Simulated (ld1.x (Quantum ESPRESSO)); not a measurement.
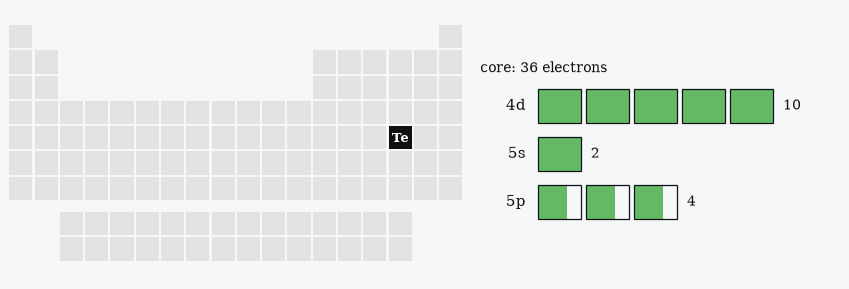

Left, the place of tellurium in the periodic table; right, the valence shells of the reference configuration: a box for each of the 2l + 1 orbitals, shaded by the share of the shell that is filled, with the electron count at the right.

Run report: Te, pseudopotential generation (part 1 of 2)

System: tellurium (Te, Z = 52), core [Kr], reference valence 4d10 5s2 5p4, valence charge 16.
Method: TM semilocal potential, LDA (PZ), scalar-relativistic, made with ld1.x (Quantum ESPRESSO) 7.5.

## Input file
```
 &input
   title='Te', zed=52., rel=1, dft='PZ', iswitch=3,
   config='[Kr] 4d10 5s2 5p4',
   nld=3, rlderiv=2.35, eminld=-5.0, emaxld=5.0, deld=0.02
 /
 &inputp
   pseudotype=1, tm=.true., lloc=2,
   nlcc=.true., new_core_ps=.true.,
   file_pseudopw='Te.pp', file_wfcaegen='ae.wfc', file_wfcncgen='nc.wfc'
 /
3
5S  1  0   2.00   0.00  1.88  1.88  0.0
5P  2  1   4.00   0.00  2.14  2.14  0.0
4D  3  2  10.00   0.00  1.32  1.32  0.0
 &test
   configts(1)='4d10 5s2 5p4'
 /
```

## Input of the test run
```
 &input
   title='Te', zed=52., rel=1, dft='PZ', iswitch=2,
   config='[Kr] 4d10 5s2 5p4'
 /
 &test
   file_pseudo='Te.pp', nconf=10,
   configts(1)='4d10 5s2 5p4',
   configts(2)='4d10 5s2 5p3',
   configts(3)='4d10 5s2 5p2',
   configts(4)='4d10 5s2 5p1',
   configts(5)='4d10 5s0 5p6',
   configts(6)='4d10 5s2 5p4.3',
   configts(7)='4d10 5s2 5p0',
   configts(8)='4d9 5s2 5p4',
   configts(9)='4d10 5s2 5p4', lsdts(9)=1,
   configts(10)='4d10 5s2 5p3', lsdts(10)=1
 /
```

Command:
```bash
ld1.x < Te.in > Te.out
```

## The program's output
```
     Program LD1 v.7.5
     --------------------------- All-electron run ----------------------------

     Te
     scalar relativistic calculation

     atomic number is 52.00
     dft =PZ   lsd =0 sic =0 latt =0  beta=0.20 tr2=1.0E-14
     Exchange-correlation= PZ
                           (   1   1   0   0   0   0   0)
     mesh =1245 r(mesh) =  99.36066 a.u. xmin = -7.00 dx = 0.01250
     1 Ry =  13.60569312 eV, c = 137.03599908

     n l     nl                  e(Ry)          e(Ha)          e(eV)
     1 0     1S 1( 2.00)     -2322.0765     -1161.0383    -31593.4607
     2 0     2S 1( 2.00)      -356.1619      -178.0809     -4845.8289
     2 1     2P 1( 6.00)      -319.9077      -159.9539     -4352.5660
     3 0     3S 1( 2.00)       -70.8399       -35.4200      -963.8264
     3 1     3P 1( 6.00)       -59.0541       -29.5271      -803.4722
     4 0     4S 1( 2.00)       -12.0532        -6.0266      -163.9921
     4 1     4P 1( 6.00)        -8.3930        -4.1965      -114.1930
     3 2     3D 1(10.00)       -41.1817       -20.5908      -560.3049
     4 2     4D 1(10.00)        -3.0646        -1.5323       -41.6958
     5 0     5S 1( 2.00)        -1.1290        -0.5645       -15.3605
     5 1     5P 1( 4.00)        -0.4496        -0.2248        -6.1171

     final scf error:  9.5E-15 reached in  36 iterations

     Etot =  -13577.696953 Ry,   -6788.848477 Ha, -184733.978065 eV

     Ekin =   14222.673736 Ry,    7111.336868 Ha,  193509.334242 eV
     Encl =  -32856.317009 Ry,  -16428.158505 Ha, -447032.966382 eV
     Eh   =    5395.624922 Ry,    2697.812461 Ha,   73411.216895 eV
     Exc  =    -339.678602 Ry,    -169.839301 Ha,   -4621.562821 eV

     normalization and overlap integrals

     s(1S/1S) =  1.000000  <r> =   0.0278  <r2> =    0.0010  r(max) =   0.0181
     s(2S/2S) =  1.000000  <r> =   0.1200  <r2> =    0.0170  r(max) =   0.1014
     s(2P/2P) =  1.000000  <r> =   0.1048  <r2> =    0.0134  r(max) =   0.0810
     s(3S/3S) =  1.000000  <r> =   0.3226  <r2> =    0.1190  r(max) =   0.2934
     s(3P/3P) =  1.000000  <r> =   0.3206  <r2> =    0.1192  r(max) =   0.2861
     s(4S/4S) =  1.000000  <r> =   0.7646  <r2> =    0.6613  r(max) =   0.7038
     s(4P/4P) =  1.000000  <r> =   0.8213  <r2> =    0.7699  r(max) =   0.7399
     s(3D/3D) =  1.000000  <r> =   0.2970  <r2> =    0.1045  r(max) =   0.2372
     s(4D/4D) =  1.000000  <r> =   0.9732  <r2> =    1.1147  r(max) =   0.8076
     s(5S/5S) =  1.000000  <r> =   2.0763  <r2> =    4.9022  r(max) =   1.7749
     s(5P/5P) =  1.000000  <r> =   2.6629  <r2> =    8.2318  r(max) =   2.1679

     ------------------------ End of All-electron run ------------------------

     --------------------- Generating NC pseudopotential ---------------------

      Generating local pot.: lloc=2, matching radius rcloc =   1.3200

      Computing core charge for nlcc:

       r > 0.58 : true rho core
      Core charge pseudized with two Bessel functions
      Integrated core pseudo-charge :  15.73

      Wfc   5S  rcut= 1.866  Using Troullier-Martins method

      Wfc   5P  rcut= 2.114  Using Troullier-Martins method

     ------------------- End of pseudopotential generation -------------------

     --------------------------- All-electron run ----------------------------

     Te
     scalar relativistic calculation

     atomic number is 52.00
     dft =PZ   lsd =0 sic =0 latt =0  beta=0.20 tr2=1.0E-14
     Exchange-correlation= PZ
                           (   1   1   0   0   0   0   0)
     mesh =1245 r(mesh) =  99.36066 a.u. xmin = -7.00 dx = 0.01250
     1 Ry =  13.60569312 eV, c = 137.03599908

     n l     nl                  e(Ry)          e(Ha)          e(eV)
     1 0     1S 1( 2.00)     -2322.0765     -1161.0383    -31593.4607
     2 0     2S 1( 2.00)      -356.1619      -178.0809     -4845.8289
     2 1     2P 1( 6.00)      -319.9077      -159.9539     -4352.5660
     3 0     3S 1( 2.00)       -70.8399       -35.4200      -963.8264
     3 1     3P 1( 6.00)       -59.0541       -29.5271      -803.4722
     4 0     4S 1( 2.00)       -12.0532        -6.0266      -163.9921
     4 1     4P 1( 6.00)        -8.3930        -4.1965      -114.1930
     3 2     3D 1(10.00)       -41.1817       -20.5908      -560.3049
     4 2     4D 1(10.00)        -3.0646        -1.5323       -41.6958
     5 0     5S 1( 2.00)        -1.1290        -0.5645       -15.3605
     5 1     5P 1( 4.00)        -0.4496        -0.2248        -6.1171

     final scf error:  9.5E-15 reached in  36 iterations

     Etot =  -13577.696953 Ry,   -6788.848477 Ha, -184733.978065 eV

     Ekin =   14222.673736 Ry,    7111.336868 Ha,  193509.334242 eV
     Encl =  -32856.317009 Ry,  -16428.158505 Ha, -447032.966382 eV
     Eh   =    5395.624922 Ry,    2697.812461 Ha,   73411.216895 eV
     Exc  =    -339.678602 Ry,    -169.839301 Ha,   -4621.562821 eV

     normalization and overlap integrals

     s(1S/1S) =  1.000000  <r> =   0.0278  <r2> =    0.0010  r(max) =   0.0181
     s(2S/2S) =  1.000000  <r> =   0.1200  <r2> =    0.0170  r(max) =   0.1014
     s(2P/2P) =  1.000000  <r> =   0.1048  <r2> =    0.0134  r(max) =   0.0810
     s(3S/3S) =  1.000000  <r> =   0.3226  <r2> =    0.1190  r(max) =   0.2934
     s(3P/3P) =  1.000000  <r> =   0.3206  <r2> =    0.1192  r(max) =   0.2861
     s(4S/4S) =  1.000000  <r> =   0.7646  <r2> =    0.6613  r(max) =   0.7038
     s(4P/4P) =  1.000000  <r> =   0.8213  <r2> =    0.7699  r(max) =   0.7399
     s(3D/3D) =  1.000000  <r> =   0.2970  <r2> =    0.1045  r(max) =   0.2372
     s(4D/4D) =  1.000000  <r> =   0.9732  <r2> =    1.1147  r(max) =   0.8076
     s(5S/5S) =  1.000000  <r> =   2.0763  <r2> =    4.9022  r(max) =   1.7749
     s(5P/5P) =  1.000000  <r> =   2.6629  <r2> =    8.2318  r(max) =   2.1679

     ------------------------ End of All-electron run ------------------------

     Computing logarithmic derivative in   2.35144
     Computing logarithmic derivative in   2.35144
     Computing the partial wave expansion
     R is outside the sphere for l=    0 j= 0.00
     R is outside the sphere for l=    1 j= 0.00
       no projector for channel:   2

     ---------------------- Testing the pseudopotential ----------------------

     Te
     scalar relativistic calculation

     atomic number is 52.00   valence charge is 16.00
     dft =PZ   lsd =0 sic =0 latt =0  beta=0.20 tr2=1.0E-14
     mesh =1245 r(mesh) =  99.36066 xmin = -7.00 dx = 0.01250

     n l     nl             e AE (Ry)        e PS (Ry)    De AE-PS (Ry)
     3 2     4D   1(10.00)       -3.06458       -3.06461        0.00003
     1 0     5S   1( 2.00)       -1.12898       -1.12898        0.00001
     2 1     5P   1( 4.00)       -0.44960       -0.44960        0.00000

     eps = 8.9E-15  iter = 18

     Etot =  -13577.696953 Ry,   -6788.848477 Ha, -184733.978065 eV
     Etotps =  -235.617621 Ry,    -117.808811 Ha,   -3205.741048 eV

     Ekin =     130.631821 Ry,      65.315910 Ha,    1777.336467 eV
     Encl =    -456.172103 Ry,    -228.086052 Ha,   -6206.537649 eV
     Ehrt =     159.909823 Ry,      79.954912 Ha,    2175.683986 eV
     Ecxc =     -72.481945 Ry,     -36.240972 Ha,    -986.167099 eV
     (Ecc =     -44.507588 Ry,     -22.253794 Ha,    -605.556578 eV)
     Epseu=       2.494783 Ry,       1.247391 Ha,      33.943248 eV

     ---------------------- End of pseudopotential test ----------------------
```

## Output of the test run (extracts)
```
     ---------------------- Testing the pseudopotential ----------------------

     Te
     scalar relativistic calculation

     atomic number is 52.00   valence charge is 16.00
     dft =PZ   lsd =0 sic =0 latt =0  beta=0.20 tr2=1.0E-14
     mesh =1245 r(mesh) =  99.36066 xmin = -7.00 dx = 0.01250

     n l     nl             e AE (Ry)        e PS (Ry)    De AE-PS (Ry)
     3 2     4D   1(10.00)       -3.06458       -3.06461        0.00003
     1 0     5S   1( 2.00)       -1.12898       -1.12898        0.00001
     2 1     5P   1( 4.00)       -0.44960       -0.44960        0.00000

     eps = 3.2E-15  iter = 25

     Etot =  -13577.696953 Ry,   -6788.848477 Ha, -184733.978065 eV
     Etotps =  -235.617620 Ry,    -117.808810 Ha,   -3205.741034 eV

     Ekin =     128.308309 Ry,      64.154154 Ha,    1745.723472 eV
     Encl =    -456.172103 Ry,    -228.086052 Ha,   -6206.537646 eV
     Ehrt =     159.909823 Ry,      79.954911 Ha,    2175.683976 eV
     Ecxc =     -72.481945 Ry,     -36.240972 Ha,    -986.167099 eV
     (Ecc =     -44.507588 Ry,     -22.253794 Ha,    -605.556578 eV)
     Epseu=       4.818296 Ry,       2.409148 Ha,      65.556263 eV

     ---------------------- End of pseudopotential test ----------------------

     ---------------------- Testing the pseudopotential ----------------------

     Te
     scalar relativistic calculation

     atomic number is 52.00   valence charge is 16.00
     dft =PZ   lsd =0 sic =0 latt =0  beta=0.20 tr2=1.0E-14
     mesh =1245 r(mesh) =  99.36066 xmin = -7.00 dx = 0.01250

     n l     nl             e AE (Ry)        e PS (Ry)    De AE-PS (Ry)
     3 2     4D   1(10.00)       -3.72966       -3.72486       -0.00481
     1 0     5S   1( 2.00)       -1.74453       -1.74396       -0.00057
     2 1     5P   1( 3.00)       -1.02138       -1.02107       -0.00031

     eps = 5.2E-15  iter = 20

     Etot =  -13576.968165 Ry,   -6788.484083 Ha, -184724.062397 eV
     Etotps =  -234.888772 Ry,    -117.444386 Ha,   -3195.824552 eV
     dEtot_ae =       0.728788 Ry
     dEtot_ps =       0.728848 Ry,   Delta E=      -0.000060 Ry

     Ekin =     128.055013 Ry,      64.027506 Ha,    1742.277205 eV
     Encl =    -445.639641 Ry,    -222.819821 Ha,   -6063.236201 eV
     Ehrt =     149.922877 Ry,      74.961439 Ha,    2039.804658 eV
     Ecxc =     -71.955614 Ry,     -35.977807 Ha,    -979.006001 eV
     (Ecc =     -44.507588 Ry,     -22.253794 Ha,    -605.556578 eV)
     Epseu=       4.728593 Ry,       2.364297 Ha,      64.335787 eV

     ---------------------- End of pseudopotential test ----------------------

     ---------------------- Testing the pseudopotential ----------------------

     Te
     scalar relativistic calculation

     atomic number is 52.00   valence charge is 16.00
     dft =PZ   lsd =0 sic =0 latt =0  beta=0.20 tr2=1.0E-14
     mesh =1245 r(mesh) =  99.36066 xmin = -7.00 dx = 0.01250

     n l     nl             e AE (Ry)        e PS (Ry)    De AE-PS (Ry)
     3 2     4D   1(10.00)       -4.48943       -4.47725       -0.01219  !
     1 0     5S   1( 2.00)       -2.43075       -2.42938       -0.00137
     2 1     5P   1( 2.00)       -1.66050       -1.65975       -0.00075

     eps = 6.3E-15  iter = 19

     Etot =  -13575.632435 Ry,   -6787.816218 Ha, -184705.888862 eV
     Etotps =  -233.553207 Ry,    -116.776604 Ha,   -3177.653265 eV
     dEtot_ae =       2.064518 Ry
     dEtot_ps =       2.064413 Ry,   Delta E=       0.000105 Ry

     Ekin =     127.695595 Ry,      63.847798 Ha,    1737.387082 eV
     Encl =    -433.638065 Ry,    -216.819032 Ha,   -5899.946437 eV
     Ehrt =     139.254053 Ry,      69.627026 Ha,    1894.647905 eV
     Ecxc =     -71.356381 Ry,     -35.678191 Ha,    -970.853026 eV
     (Ecc =     -44.507588 Ry,     -22.253794 Ha,    -605.556578 eV)
     Epseu=       4.491591 Ry,       2.245796 Ha,      61.111211 eV

     ---------------------- End of pseudopotential test ----------------------

     ---------------------- Testing the pseudopotential ----------------------

     Te
     scalar relativistic calculation

     atomic number is 52.00   valence charge is 16.00
     dft =PZ   lsd =0 sic =0 latt =0  beta=0.20 tr2=1.0E-14
     mesh =1245 r(mesh) =  99.36066 xmin = -7.00 dx = 0.01250

     n l     nl             e AE (Ry)        e PS (Ry)    De AE-PS (Ry)
     3 2     4D   1(10.00)       -5.32587       -5.30424       -0.02164  !
     1 0     5S   1( 2.00)       -3.17071       -3.16862       -0.00209
     2 1     5P   1( 1.00)       -2.35117       -2.35014       -0.00103

     eps = 5.5E-15  iter = 16

     Etot =  -13573.630912 Ry,   -6786.815456 Ha, -184678.656752 eV
     Etotps =  -231.552075 Ry,    -115.776038 Ha,   -3150.426480 eV
     dEtot_ae =       4.066042 Ry
     dEtot_ps =       4.065545 Ry,   Delta E=       0.000497 Ry

     Ekin =     127.252068 Ry,      63.626034 Ha,    1731.352589 eV
     Encl =    -420.440789 Ry,    -210.220395 Ha,   -5720.388354 eV
     Ehrt =     128.279503 Ry,      64.139751 Ha,    1745.331546 eV
     Ecxc =     -70.710937 Ry,     -35.355468 Ha,    -962.071307 eV
     (Ecc =     -44.507588 Ry,     -22.253794 Ha,    -605.556578 eV)
     Epseu=       4.068080 Ry,       2.034040 Ha,      55.349045 eV

     ---------------------- End of pseudopotential test ----------------------

     ---------------------- Testing the pseudopotential ----------------------

     Te
     scalar relativistic calculation

     atomic number is 52.00   valence charge is 16.00
     dft =PZ   lsd =0 sic =0 latt =0  beta=0.20 tr2=1.0E-14
     mesh =1245 r(mesh) =  99.36066 xmin = -7.00 dx = 0.01250

     n l     nl             e AE (Ry)        e PS (Ry)    De AE-PS (Ry)
     3 2     4D   1(10.00)       -3.25619       -3.25924        0.00305
     1 0     5S   1( 0.00)       -1.23717       -1.23723        0.00006
     2 1     5P   1( 6.00)       -0.52692       -0.52647       -0.00046

     eps = 7.1E-15  iter = 18

     Etot =  -13576.306721 Ry,   -6788.153361 Ha, -184715.062990 eV
     Etotps =  -234.226823 Ry,    -117.113412 Ha,   -3186.818277 eV
     dEtot_ae =       1.390232 Ry
     dEtot_ps =       1.390797 Ry,   Delta E=      -0.000565 Ry

     Ekin =     129.614799 Ry,      64.807399 Ha,    1763.499175 eV
     Encl =    -452.947561 Ry,    -226.473781 Ha,   -6162.665519 eV
     Ehrt =     157.413871 Ry,      78.706936 Ha,    2141.724824 eV
     Ecxc =     -72.249822 Ry,     -36.124911 Ha,    -983.008911 eV
     (Ecc =     -44.507588 Ry,     -22.253794 Ha,    -605.556578 eV)
     Epseu=       3.941891 Ry,       1.970945 Ha,      53.632155 eV

     ---------------------- End of pseudopotential test ----------------------
```

(Continued in part 2.) Outcome of the run: generated.

Cost: the run behind this took 1.6 s on one thread (processor not recorded).
